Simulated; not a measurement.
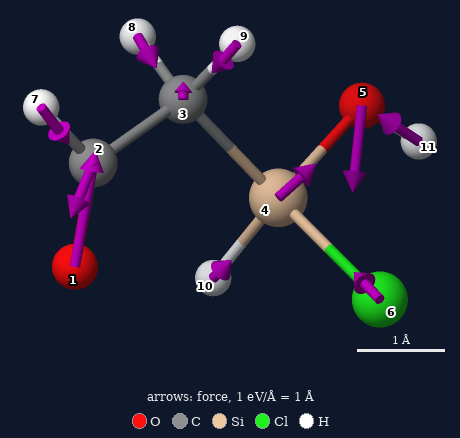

Starting geometry of C2H5ClO2Si with the computed forces as purple arrows. Style: ball-and-stick. Shown from a free direction.

The start comes from PBE-D4/def2-SVP.

Computed with an electronic-structure code, RKS PBE0-D4/def2-TZVP.

The input:
```yaml
crystal:
  periodic: [false, false, false]
  atoms:
    - {symbol: O, position_ang: [-1.911359, 1.366901, 0.107811]}
    - {symbol: C, position_ang: [-1.310902, 0.856197, 1.033836]}
    - {symbol: C, position_ang: [-0.034395, 0.066143, 0.879027]}
    - {symbol: Si, position_ang: [0.458628, -0.236668, -0.917388]}
    - {symbol: O, position_ang: [1.931700, -1.024329, -0.797108]}
    - {symbol: Cl, position_ang: [-0.951262, -1.479653, -1.820447]}
    - {symbol: H, position_ang: [-1.693926, 0.959140, 2.094901]}
    - {symbol: H, position_ang: [0.784862, 0.611767, 1.403418]}
    - {symbol: H, position_ang: [-0.116502, -0.899837, 1.425545]}
    - {symbol: H, position_ang: [0.564805, 1.004058, -1.747719]}
    - {symbol: H, position_ang: [2.343653, -1.280619, -1.641376]}
basis:
  gaussian: {orbitals: def2-TZVP}
hamiltonian: {xc: pbe0, dispersion: d4}
relax: {f_tol: 0.005, max_steps: 150}
```

Run as
```bash
dft run in.yaml --threads 4 --pin off --events-out ev --progress --plain --max-ram 10444MiB
```

Question: What follows when this structure is relaxed?

Answer: It isn't relaxed: the largest force vector, on O1, is 1.37 eV/Å. The final displacements follow the starting forces only in part (cosine between the two patterns 0.34). After 36 accepted moves (45 points after the start) the energy has fallen by 3.52 kcal/mol. Largest force component: 1 eV/Å at the start, 0.0046 eV/Å at the end. The line search rejected the trial steps at points 10, 17, 18, 21, 22, 31, 34, 38 and more of the run, counted from 0. H7 moves most after the best rigid fit: 1.40 Å. Largest moves by element: H 1.40 Å, O 1.17 Å, Cl 0.24 Å, C 0.15 Å, Si 0.07 Å. Some distances before and after: Si4–O5 1.675 → 1.632 Å, Si4–Cl6 2.085 → 2.058 Å, C2–H7 1.133 → 1.110 Å, C3–H8 1.115 → 1.093 Å. Bond angles that change, for instance: H8–C3–H9 104.4° → 110.1°, Si4–O5–H11 115.7° → 118.8°, Si4–C3–H8 109.5° → 106.9°. Among other motions, groups turn about C2–C3 by about 90°. The run took 3.8 min on 4 threads of Arm Neoverse V1, on a shared host.
